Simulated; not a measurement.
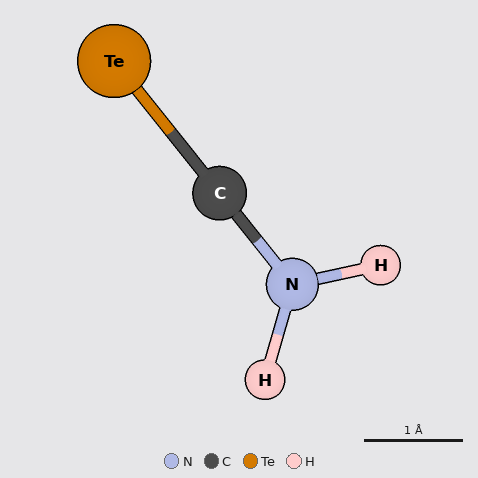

The picture shows a molecular structure as a ball-and-stick model. Every bond is drawn as one stick, whatever its order.

The species has charge +1 and is a spin singlet. The computed structure is the end point of a PBE0-D4/def2-TZVP optimisation. No frequency run is at hand to confirm it as a minimum.

What does the picture show?

The species is CH₂NTe⁺. All atoms lie on one plane. Coordination: 1 N trigonal planar; 1 C linear.

Run time: the PBE0-D4/def2-TZVP run behind this (5 atoms in its input) took 13 s (wall time) on 2 threads of Intel Xeon. The host was shared, so the time is rough. The program was a development build.
